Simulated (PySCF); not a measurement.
## Electronic structure of C2H4F4Ge2 in real space

Input file:

```
{"job": {"kind": "uv", "xc": "CAM-B3LYP", "basis": "def2-SVPD", "ip": true, "nstates": 15}, "charge": 0, "multiplicity": 1}
Ge    -1.333108     0.138224    -0.064385
F     -2.217801     1.337045    -0.940205
F     -2.532184    -0.836182     0.709361
C      0.043348     0.843865     1.141152
Ge     1.351991    -0.154985     0.074780
F      2.239254    -1.354638     0.946487
F      2.551088     0.822904    -0.694707
C     -0.024187    -0.858327    -1.133058
H     -0.048342     0.519455     2.187873
H      0.165609     1.936384     1.104209
H     -0.145568    -1.951035    -1.103141
H      0.065351    -0.525460    -2.177377
```

Command:

```sh
OMP_NUM_THREADS=1 python probes_run.py task.json out
```

Geometry: PBE0-D3(BJ)/def2-SVP.

Theory: PySCF, CAM-B3LYP/def2-SVPD, SCF density, gas phase.

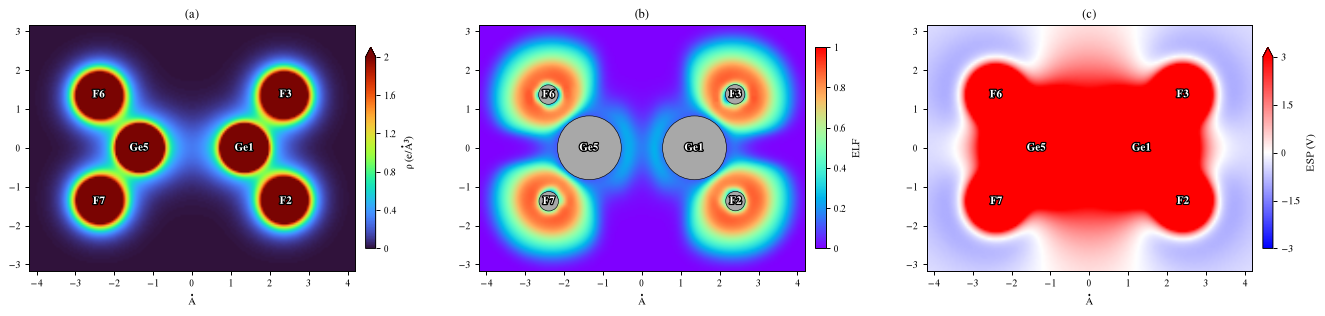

Figure 1. (a) electron density; (b) electron localisation function; (c) molecular electrostatic potential on the plane of atoms F2, Ge1 and F3. Grey discs cover the atomic cores in the ELF map.

Describe what can be read from this map.

Answer.
- The section cuts through Ge and F sites.
- Ge–F (1.73 Å): the density is about 0.94 e/Å³ at the midpoint; the ELF peaks at about 0.80 in the valence shell of F, 0.5 Å from its nucleus, and is about 0.20 at the midpoint.
- The ELF also peaks beside F7, F2, F6 and F3, away from the bonds: lone-pair regions.
- In this plane, outside the dense part of the molecule, the potential is most negative (−1.0 V) near F2, F3, F6 and F7.

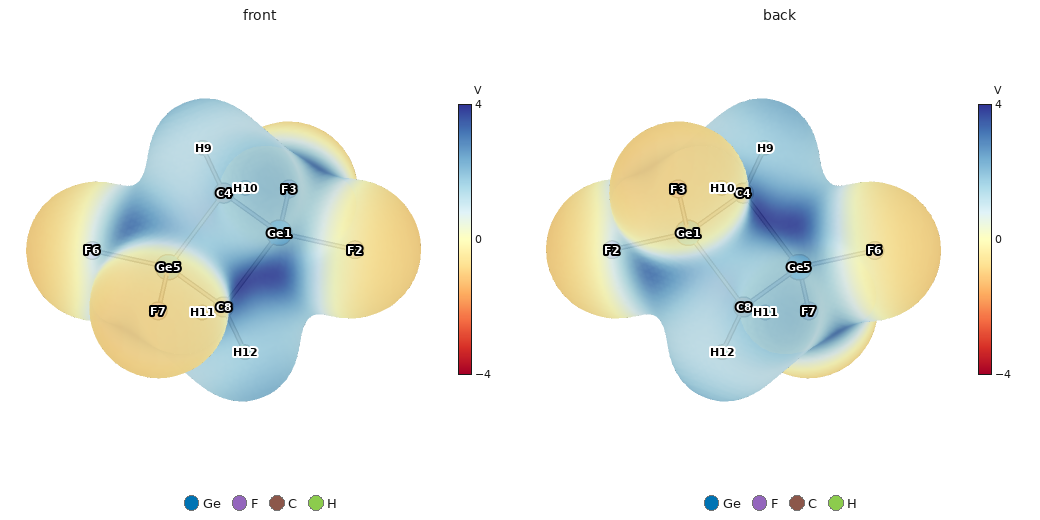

Figure 2. The molecular electrostatic potential painted on the density surface at 0.004 e/bohr³, seen from the front and from behind; the colour scale runs from red (negative) to blue (positive).

Where is the surface potential most negative and most positive?

Answer. The most negative region (about −0.9 V) lies over F2, F3, F6 and F7, the most positive (about +3.8 V) over Ge1 and Ge5.

The TDDFT CAM-B3LYP/def2-SVPD run behind this (12 atoms in its input) needed 9.3 min of wall time on one thread of Intel Xeon at 2.5 GHz, with a peak memory of 1.5 GiB. The host was shared, so the time is rough.
